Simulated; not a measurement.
# TaGe2As4 monolayer in a perpendicular field

Wanted: the out-of-plane response of the TaGe2As4 monolayer. A positive field points along +c.

Method: plane-wave DFT, PBE-D3(BJ), built-in PAW.

### Step 1. The starting structure

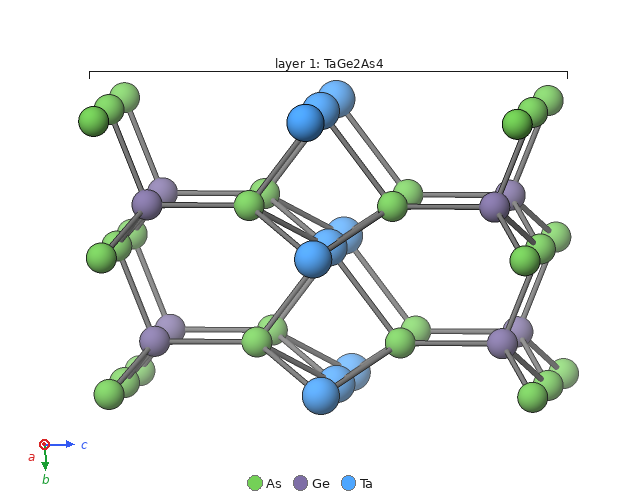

Start, viewed from the side, with the c axis across the page; arsenic green, germanium purple, tantalum blue. 2×2×1 cells are drawn. Bonds to atoms that aren't drawn are left out. Some periodic images of atoms are drawn too.

The cell holds 7 atoms: 4 As, 2 Ge and 1 Ta. Cell: a = 3.730 Å, b = 3.730 Å, c = 50.223 Å, α = 90.0°, β = 90.0°, γ = 120.0°. Vacuum lies along c.

### Step 2. Relaxation

The starting cell is a guess, so the in-plane lattice and the atoms are relaxed first, with the slab cut off from its images along the normal.

Input file input.yaml:

```yaml
crystal:
  lattice:
    - [3.73, 0.0, 0.0]
    - [-1.865, 3.2302747561, 0.0]
    - [0.0, 0.0, 50.223214925]
  atoms:
    - { symbol: As, position: [0.0, 0.0, 0.4041955504] }
    - { symbol: Ge, position: [0.3333333333, 0.6666666667, 0.4213788122] }
    - { symbol: As, position: [0.3333333333, 0.6666666667, 0.4675725894] }
    - { symbol: Ta, position: [0.0, 0.0, 0.5], spin: 1.0 }
    - { symbol: As, position: [0.3333333333, 0.6666666667, 0.5324274106] }
    - { symbol: Ge, position: [0.3333333333, 0.6666666667, 0.5786211878] }
    - { symbol: As, position: [0.0, 0.0, 0.5958044496] }
  periodic: [true, true, false]
magnetization:
  spin_polarized: true
kpoints:
  mp_grid: { grid: [12, 12, 1] }
hamiltonian:
  xc: pbe
  dispersion: d3bj
scf:
  occupations: { method: fermi_dirac, width: 0.05 }
  convergence: { dr2_threshold: 1.0e-09 }
relax:
  f_tol: 0.004
  max_steps: 90
  cell: {}
output:
  write_potential: true
  write_density: true
  volumetric_format: npy
```

Command:

```console
$ dft run input.yaml --threads 4 --pin off --max-ram 12288MiB --backend cpu --events-out ev --progress --plain --runs-dir out
```

Numbers of over 12 decimals in the logs are rounded to 6 here.

Output:

```text
Warning: relax.cell: scf.convergence.dr2_threshold = 1e-9 eV is looser than the 1.81784863705e-10 eV advised for a relaxation that steers and ends on the stress (1e-10 eV for each atom of the cell: 7, times the square of relax.cell.stress_2d_tol = 0.05 N/m over 19.6 Å (the atoms' height at the walk's start and 5 Å past either face), 2.548e-2 GPa, over a crystal's default 0.05). What an SCF threshold leaves in a stress goes as its square root, and in the free energy as the threshold itself, and one threshold admits the most on a small cell: [figures from the program's tests cut] Set scf.convergence.dr2_threshold to 1.81784863705e-10 eV or tighter. [rest of the remark cut]
Engine: dft, x86_64-unknown-linux-gnu
Pseudopotentials: kind: paw
Pseudopotential: As, paw, valence charge 15, recommended cutoff 420 eV (normal), As.paw
Pseudopotential: Ge, paw, valence charge 14, recommended cutoff 420 eV (normal), Ge.paw
Pseudopotential: Ta, paw, valence charge 13, recommended cutoff 420 eV (normal), Ta.paw
Functional definition: PBE
  parameter kappa = 0.804
  parameter beta = 0.066725
  exchange = pbe_x(kappa = kappa, mu = beta*pi^2/3)
  correlation = pbe_c(beta = beta)
Crystal: 7 atoms, lattice volume = 605.136 Å³
Basis set: ecut = 420 eV, 11891 PW (Γ), exchange–correlation on 50×50×720 points (8 copies of the dense FFT grid, shifted against one another)
Bands: 62, of which v1, the nominal top of the filled ones, is band 51 counted from 1 (50 counted from 0)
Symmetry: 12 space group operations
Space group: P-6m2 (ITA 187), of the structure as read, at distance tolerance 8.5e-5 Å
Magnetic group: BNS 187.209 (UNI 1439), of the structure as read, at distance tolerance 8.5e-5 Å
k-points: 19 of 144 (time reversal used)
Non-local potential: As, projectors of the file, l = 0: 2, l = 1: 2, l = 2: 3, l = 3: 1
Non-local potential: Ge, projectors of the file, l = 0: 2, l = 1: 2, l = 2: 3, l = 3: 1
Non-local potential: Ta, projectors of the file, l = 0: 3, l = 1: 2, l = 2: 2, l = 3: 1
PAW form: soft (Blöchl's): semilocal exchange-correlation on the pseudo side does not see the compensation charge
PAW one-centre angular grid: As, 590 points (default); XC on 64 Gauss nodes
PAW one-centre angular grid: Ge, 590 points (default); XC on 64 Gauss nodes
PAW one-centre angular grid: Ta, 590 points (default); XC on 64 Gauss nodes
Initial density: superposition of atomic densities (neutral atoms: chi_scale 0, normalization atom)
Starting moments: Σ|m| = 1 μB on 1 of 7 sites
Initial wavefunctions: pseudopotential atomic-orbital guess
Functional: x = pbe(κ = 0.804, μ = 0.219515), c = pbe(β = 0.066725)
SCF iter   1: F=—  HF=-37949.231922 eV  |F-HF|=—  |Δ(HF+E_count)|=         —  Δρ=1.02e-2 (↑1.02e-2 ↓9.65e-3)  dr2=3.60e0  dr2_m=2.88e-2  M=0.588 μB ∫|m|=0.758 μB  β_m=0.30  ethr=3.10e-3  ⟨swp⟩=12.7  Hψ=11965  notcnv=0  defer=9
Mixer restart at iter 1: flushing history
preconditioner: auto → LDOS  [metal: Δε(μ)=0.039 eV  Ē_g=9.085 eV  σ=0.050 eV  W_gap=0.19  n_scr=86 (ndim 8)  ℏωp=8.7 eV  f_vac=0.730  D(μ)=1.73/eV (n_scr^D=10)]
spin=Collinear: LDOS preconditioning applied to the charge; magnetization (m = ρ↑ − ρ↓) channel mixes plain (no charge-response kernel on spin).
SCF iter   2: F=—  HF=-37948.681933 eV  |F-HF|=—  |Δ(HF+E_count)|=   5.50e-1  Δρ=6.77e-3 (↑6.77e-3 ↓6.35e-3)  dr2=1.09e0  dr2_m=1.63e-2  M=0.579 μB ∫|m|=0.729 μB  β_m=0.50  ethr=3.10e-3  ⟨swp⟩=2.8  Hψ=3551  notcnv=0  defer=156
SCF iter   3: F=—  HF=-37948.507378 eV  |F-HF|=—  |Δ(HF+E_count)|=   1.75e-1  Δρ=2.05e-3 (↑2.05e-3 ↓1.77e-3)  dr2=5.72e-2  dr2_m=3.51e-3  M=0.511 μB ∫|m|=0.635 μB  β_m=0.61  ethr=1.08e-3  ⟨swp⟩=3.3  Hψ=3755  notcnv=0  defer=156
SCF iter   4: F=—  HF=-37948.527195 eV  |F-HF|=—  |Δ(HF+E_count)|=         —  Δρ=1.24e-3 (↑1.24e-3 ↓1.07e-3)  dr2=3.89e-3  dr2_m=6.50e-3  M=0.329 μB ∫|m|=0.416 μB  β_m=0.61  ethr=5.67e-5  ⟨swp⟩=4.2  Hψ=5973  notcnv=0  defer=139
SCF iter   5: F=—  HF=-37948.529726 eV  |F-HF|=—  |Δ(HF+E_count)|=   2.53e-3  Δρ=7.07e-4 (↑7.07e-4 ↓7.03e-4)  dr2=2.40e-4  dr2_m=2.67e-3  M=0.271 μB ∫|m|=0.340 μB  β_m=0.81  ethr=3.85e-6  ⟨swp⟩=3.3  Hψ=5035  notcnv=0  defer=139
SCF iter   6: F=—  HF=-37948.533259 eV  |F-HF|=—  |Δ(HF+E_count)|=   3.53e-3  Δρ=3.78e-4 (↑3.67e-4 ↓3.78e-4)  dr2=8.21e-4  dr2_m=6.95e-4  M=0.180 μB ∫|m|=0.220 μB  β_m=0.77  ethr=2.38e-7  ⟨swp⟩=4.1  Hψ=5646  notcnv=0  defer=139
SCF iter   7: F=—  HF=-37948.534147 eV  |F-HF|=—  |Δ(HF+E_count)|=   8.88e-4  Δρ=2.02e-4 (↑1.88e-4 ↓2.02e-4)  dr2=6.61e-5  dr2_m=1.99e-4  M=0.118 μB ∫|m|=0.142 μB  β_m=0.89  ethr=2.38e-7  ⟨swp⟩=3.6  Hψ=5043  notcnv=0  defer=139
SCF iter   8: F=—  HF=-37948.534893 eV  |F-HF|=—  |Δ(HF+E_count)|=   7.46e-4  Δρ=8.05e-5 (↑8.05e-5 ↓6.85e-5)  dr2=2.81e-5  dr2_m=2.87e-5  M=0.048 μB ∫|m|=0.056 μB  β_m=0.88  ethr=6.55e-8  ⟨swp⟩=4.0  Hψ=5938  notcnv=0  defer=139
SCF iter   9: F=—  HF=-37948.534991 eV  |F-HF|=—  |Δ(HF+E_count)|=   9.80e-5  Δρ=3.55e-5 (↑3.55e-5 ↓3.07e-5)  dr2=5.70e-6  dr2_m=5.33e-6  M=0.020 μB ∫|m|=0.023 μB  β_m=0.82  ethr=2.78e-8  ⟨swp⟩=3.8  Hψ=5108  notcnv=0  defer=139
SCF iter  10: F=—  HF=-37948.535013 eV  |F-HF|=—  |Δ(HF+E_count)|=   2.16e-5  Δρ=1.16e-5 (↑1.16e-5 ↓1.07e-5)  dr2=7.96e-7  dr2_m=5.89e-7  M=0.006 μB ∫|m|=0.006 μB  β_m=0.85  ethr=5.64e-9  ⟨swp⟩=4.0  Hψ=5300  notcnv=0  defer=139
SCF iter  11: F=—  HF=-37948.535015 eV  |F-HF|=—  |Δ(HF+E_count)|=   2.39e-6  Δρ=3.61e-6 (↑3.02e-6 ↓3.61e-6)  dr2=2.94e-7  dr2_m=3.79e-8  M=0.001 μB ∫|m|=0.001 μB  β_m=0.76  ethr=7.88e-10  ⟨swp⟩=4.1  Hψ=5442  notcnv=0  defer=139
SCF iter  12: F=—  HF=-37948.535015 eV  |F-HF|=—  |Δ(HF+E_count)|=   4.35e-8  Δρ=1.57e-6 (↑1.57e-6 ↓1.51e-6)  dr2=9.10e-9  dr2_m=1.18e-8  M=-0.001 μB ∫|m|=0.001 μB  β_m=0.80  ethr=2.92e-10  ⟨swp⟩=3.0  Hψ=5085  notcnv=0  defer=139
SCF iter  13: F=—  HF=-37948.535015 eV  |F-HF|=—  |Δ(HF+E_count)|=   8.80e-8  Δρ=5.47e-7 (↑5.47e-7 ↓4.91e-7)  dr2=5.77e-10  dr2_m=1.32e-9  M=-0.000 μB ∫|m|=0.000 μB  β_m=0.90  ethr=9.01e-12  ⟨swp⟩=4.1  Hψ=5445  notcnv=0  defer=139
SCF iter  14: F=—  HF=-37948.535015 eV  |F-HF|=—  |Δ(HF+E_count)|=   1.47e-8  Δρ=6.50e-8 (↑6.50e-8 ↓5.59e-8)  dr2=5.61e-11  dr2_m=1.09e-11  M=0.000 μB ∫|m|=0.000 μB  β_m=0.85  ethr=1.00e-12  ⟨swp⟩=4.3  Hψ=5837  notcnv=0  defer=139
SCF iter  15: F=-37948.535015 eV  HF=-37948.535015 eV  |F-HF|=2.76e-10  |Δ(HF+E_count)|=  6.69e-10  Δρ=1.86e-8 (↑1.86e-8 ↓1.69e-8)  dr2=7.52e-12  dr2_m=7.76e-13  M=0.000 μB ∫|m|=0.000 μB  ethr=1.00e-12  ⟨swp⟩=8.2  Hψ=13790  notcnv=0
[...]
relax step   7: F+E_penalty+E_count = -37949.70935152 eV  Δ(F+E_penalty+E_count) = -8.708e-6 eV  max|allowed force component| = 3.119e-4 eV/Å  Δτ_max = 0.0014 Å  P = -0.001 N/m  Ω = 598.838 Å³  energy of the carried Pulay correction = +3.078e-4 eV  fix = [c, alpha, beta]  reactions: c -0.000 N/m  (5 SCF iters, accepted)
Initial wavefunctions: pseudopotential atomic-orbital guess (no wavefunctions were taken with the density)
iter 1 solved again at ethr=5.72e-7 eV; its pass at ethr=3.10e-3 eV (dr2=5.78e-4 eV) is discarded
SCF iter   1: F=—  HF=-37949.709029 eV  |F-HF|=—  |Δ(HF+E_count)|=         —  Δρ=2.66e-6 (↑2.65e-6 ↓2.66e-6)  dr2=4.63e-8  dr2_m=5.41e-11  M=-0.000 μB ∫|m|=0.000 μB  β_m=0.65  ethr=5.72e-7  ⟨swp⟩=6.9  Hψ=20788  notcnv=0
eigensolver tolerance schedule: the retry pair's looser diagonalisation over-reported the residual by 12486.53 of it (diagonalisation noise at an unbounded share of the residual, at the tolerance the schedule requests for it); recorded, not acted on — ethr = c·dr2/N_el stays at c = 1.0e-1
spin=Collinear: LDOS preconditioning applied to the charge; magnetization (m = ρ↑ − ρ↓) channel mixes plain (no charge-response kernel on spin).
SCF iter   2: F=—  HF=-37949.709062 eV  |F-HF|=—  |Δ(HF+E_count)|=   3.32e-5  Δρ=1.70e-6 (↑1.70e-6 ↓1.70e-6)  dr2=5.00e-8  dr2_m=2.87e-11  M=-0.000 μB ∫|m|=0.000 μB  β_m=0.42  ethr=4.58e-11  ⟨swp⟩=5.9  Hψ=8901  notcnv=0
SCF iter   3: F=—  HF=-37949.709062 eV  |F-HF|=—  |Δ(HF+E_count)|=   1.14e-8  Δρ=9.72e-7 (↑9.72e-7 ↓9.70e-7)  dr2=8.16e-9  dr2_m=3.31e-11  M=-0.000 μB ∫|m|=0.000 μB  β_m=0.67  ethr=4.58e-11  ⟨swp⟩=2.1  Hψ=4238  notcnv=0
SCF iter   4: F=—  HF=-37949.709062 eV  |F-HF|=—  |Δ(HF+E_count)|=   4.95e-9  Δρ=2.24e-7 (↑2.14e-7 ↓2.24e-7)  dr2=2.20e-9  dr2_m=8.13e-12  M=-0.000 μB ∫|m|=0.000 μB  β_m=0.60  ethr=8.08e-12  ⟨swp⟩=3.0  Hψ=4918  notcnv=0
SCF iter   5: F=-37949.709062 eV  HF=-37949.709062 eV  |F-HF|=9.17e-10  |Δ(HF+E_count)|=   1.30e-9  Δρ=9.87e-8 (↑9.56e-8 ↓9.87e-8)  dr2=2.67e-10  dr2_m=6.52e-12  M=-0.000 μB ∫|m|=0.000 μB  ethr=1.00e-12  ⟨swp⟩=15.7  Hψ=17131  notcnv=0
the starting moments were not kept: the SCF closed with an absolute magnetisation of 4.0e-5 μB, where they sum to 1 μB in size (1 site). That is at most 0.1 of that sum. Measured as dr2_m measures the in/out step, that magnetisation stands 1.7e-10 eV from none, at or under the dr2_threshold of 1.0e-9 eV: it is no larger than a step whose dr2_m would equal this threshold.
SCF 8 converged in 5 iterations: F = -37949.709062 eV  dr2 = 2.67e-10
  greatest PAW one-centre occupation: 0.999 electrons in one spin orbital (limit 2), on the As atom at site 2 (counted from 0), in its partial waves of l = 2
relax step   8: F+E_penalty+E_count = -37949.70906169 eV  Δ(F+E_penalty+E_count) = +2.898e-4 eV  max|allowed force component| = 3.198e-4 eV/Å  Δτ_max = 0.0000 Å  P = -0.004 N/m  Ω = 598.838 Å³  fix = [c, alpha, beta]  reactions: c -0.000 N/m  stress off target by 3.88e-3 N/m on what of the cell is left free  SCF on the basis re-selected at this cell (its energy is not comparable with the rows above)  (5 SCF iters)
basis re-selected at this cell: Δ(F+E_penalty+E_count) = +2.898e-4 eV, ΔP = -0.003 N/m vs the last step (what re-selecting the basis moved, of the pressure what is left beyond the Pulay correction that the steps carried, after the strain that the cell walked since its last selection, with what the two solves' SCF thresholds leave and, on support functions, any second-order correction that the steps lacked; it is no m [...]
WARN: The input density's exchange-correlation potential varies sharply where the density is thin. Do not read a vacuum level from v_tot or v_xc, or from such a field of the output density. On a cell that repeats whose density bears no net charge and no dipole along the vacuum's axis use v_es (v_loc + v_h of the components); under efield.dipole_correction with no amplitude use v_es + v_field, which holds any external [...]
SCF converged after 5 iterations
Magnetization: -0.0000 μB (50.5000 up, 50.5000 down)
Absolute magnetization: 0.0000 μB (∫|ρ↑−ρ↓|, with the PAW one-centre terms)
Spin contamination: 0.0000 ħ² per cell (⟨S²⟩ above its minimum at these occupations)
Per-site moments (μB) at R_I (Å): [(-2.9338221757360186e-7, 1.004391), (-5.4426134999654e-7, 1.004391), (5.455228351248975e-7, 1.005178), (-1.7724918267136424e-5, 1.077783), (5.455228353197542e-7, 1.005178), (-5.44261350230541e-7, 1.004391), (-2.9338221779867726e-7, 1.004391)]
Free energy (F): -37949.709062 eV
Harris-Foulkes:  -37949.709062 eV  (|F-HF|=9.17e-10)
Internal energy: -37949.686593 eV  (E = F + TS)
E sigma→0 (E₀):  -37949.697827 eV
Entropy (-TS):   -0.022469 eV (-3.210 meV/atom)
Fermi energy:    -4.906922 eV
--- Per-component energies (eV) ---
  E_band       = -2901.900872
  E_kinetic    = 1001.221929
  E_local      = -664979.107788  (includes V_loc(G=0)·N_el)
  E_nonlocal   = -1830.434185
  E_hartree    = 331683.550191
  E_xc         = -686.327655
  E_vxc        = -650.023061  (∫ρ·V_xc dr)
  E_paw        = -19777.224231  (= ΣΔE_a)
  E_vpaw       = 189.335343  (= ΣTr[D̂ρ^β])
  E_aug_tail   = 0.000694  (compensation charges beyond the density's cutoff)
  E_ewald      = 316640.990940
  E_disp       = -2.356484  (pairwise vdW)
  E_smearing   = -0.022469  (= −TS)
  E_closure    = -0.000000  (closes the sum)
  Σ components = -37949.709062   (vs F -37949.709062, Δ=0.00e0)
--- Forces (eV/Å), atoms counted from 1 ---
  atom   1  As     0.00000000    -0.00000000    -0.00026395
  atom   2  Ge    -0.00000000    -0.00000000     0.00031983
  atom   3  As    -0.00000000    -0.00000000     0.00003281
  atom   4  Ta     0.00000000    -0.00000000     0.00000000
  atom   5  As    -0.00000000    -0.00000000    -0.00003281
  atom   6  Ge    -0.00000000    -0.00000000    -0.00031983
  atom   7  As     0.00000000    -0.00000000     0.00026395
  max |Σ_I F_I| component: 2.60e-16 eV/Å
--- 2D stress c σ (N/m, compression-positive) ---
       -0.003883      -0.000000       0.000000
        0.000000      -0.003883       0.000000
        0.000000       0.000000      -0.000000
  P = ½ c Tr σ = -0.0039 N/m
--- Band table (eV; the first three rows and the last of 38) ---
  k-point 0 ↑: bands = [... 47 lower, -5.2746, -5.1143, -5.1143, -4.5211, -3.1549, -2.9916, -1.8149, -1.8149, ... 7 higher]
  k-point 1 ↑: bands = [... 47 lower, -5.4576, -5.3916, -5.2733, -4.4631, -2.5787, -2.5709, -1.9441, -1.8395, ... 7 higher]
  k-point 2 ↑: bands = [... 47 lower, -5.8493, -5.6443, -5.6324, -4.6015, -2.7780, -2.6917, -2.0410, -1.6504, ... 7 higher]
  k-point 18 ↓: bands = [... 47 lower, -7.3030, -6.5284, -5.7669, -4.1854, -3.8044, -3.4879, -2.6180, -2.6130, ... 7 higher]
  the weakly bound empty levels are not read free of the cell's end (no_gap_told)
--- Relaxed structure (7 steps of the walk, 7 accepted, 1 SCFs on fresh bases) ---
  F+E_penalty+E_count = -37949.70906169 eV   max|allowed force component| = 3.198e-4 eV/Å   (the final SCF, on the basis selected at the relaxed cell)
  cell:  # Å, volume = 598.8382 Å³
    - [3.710540, -1.0802225654235078e-18, 0]
    - [-1.855270, 3.213422, 0]
    - [0, 0, 50.223214925]
  atoms:
    - { symbol: As, position: [1.1953937764567611e-17, -5.1357255561990634e-17, 0.398655] }
    - { symbol: Ge, position: [0.333333, 0.666667, 0.421698] }
    - { symbol: As, position: [0.333333, 0.666667, 0.470217] }
    - { symbol: Ta, position: [1.0573552618554966e-17, -5.1357255561990634e-17, 0.5] }
    - { symbol: As, position: [0.333333, 0.666667, 0.529783] }
    - { symbol: Ge, position: [0.333333, 0.666667, 0.578302] }
    - { symbol: As, position: [9.193167472542375e-18, -5.1357255561990634e-17, 0.601345] }
```

Run time: 3.6 min. Hardware: 4 threads of Intel Xeon Platinum 8559C (Emerald Rapids), shared host; peak memory 1.9 GiB.

The steps of the relaxation:

```
step  energy less that of the first step (eV)  largest force component (eV/Å)  volume (Å³)
   1                                   0.0000                          2.7966       605.14
   2                                  -1.0909                          0.6230       598.94
   3                                  -1.1567                          0.2572       589.35
   4                                  -1.1738                          0.0593       597.21
   5                                  -1.1743                          0.0058       598.57
   6                                  -1.1743                          0.0079       598.83
   7                                  -1.1743                          0.0003       598.84
  8*                                  -1.1740                          0.0003       598.84
```

Relaxation steps marked * repeat the geometry before them on a plane-wave basis chosen anew for their cell, so energy and pressure can jump there.

The run keeps the 12 symmetry operations that it works with, so distortions that break them were not tested.

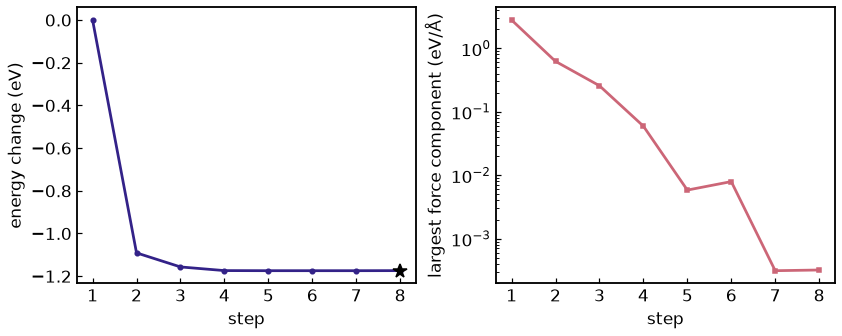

Energy and largest force along the relaxation. Stars mark steps on a basis chosen anew.

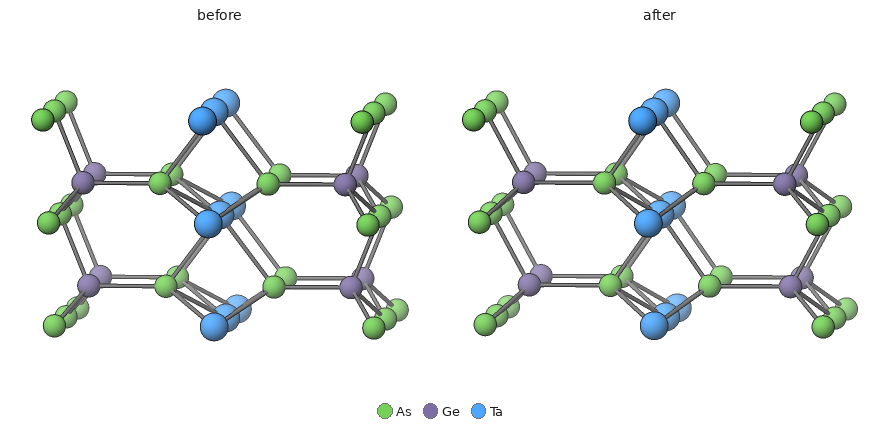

Before and after, at one scale. Bonds to atoms that aren't drawn are left out.

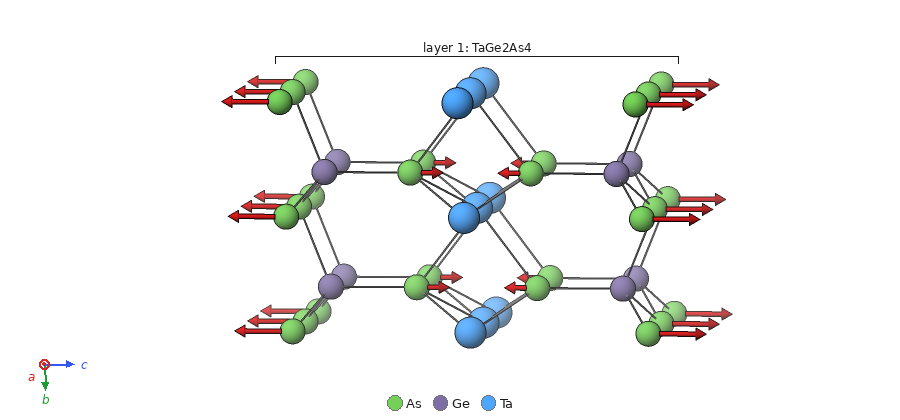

Displacements in the relaxation, exaggerated, measured against the changing cell; the longest in the cell stands for 0.28 Å. Bonds to atoms that aren't drawn are left out. 2×2×1 cells are drawn. Some periodic images of atoms are drawn too.

```
cell as run  before  after  change
      a (Å)   3.730  3.711  -0.5 %
      b (Å)   3.730  3.711  -0.5 %
```

The atoms that moved most (Å, along periodic axes as changes of fractional coordinates times the final cell, across vacuum about the mean position):

```
atom     dx     dy      dz  length
 As1  0.000  0.000  -0.278   0.278
 As7  0.000  0.000   0.278   0.278
 As5  0.000  0.000  -0.133   0.133
 As3  0.000  0.000   0.133   0.133
 Ge6  0.000  0.000  -0.016   0.016
 Ge2  0.000  0.000   0.016   0.016
```

This step gave:

```yaml
energy_at_zero_smearing: -37949.6978 eV
```

The lattice constant a goes from 3.730 to 3.711 Å.

[end of part 1 of 3]

[Logs are printed without paths, hosts, clocks, repeated set-up lines and the standing remarks that a program may print on its own settings, such as how far it seeks lower states.]

[Hosts, paths, dates, database ids (printed as entryN), source tags and the programs' standing remarks are cut or masked in the printed files.]

[Maps of the electrostatic potential energy from the program leave out the sawtooth potential of an applied field or a dipole correction, so their vacuum need not be flat; planar profiles and work functions include it.]
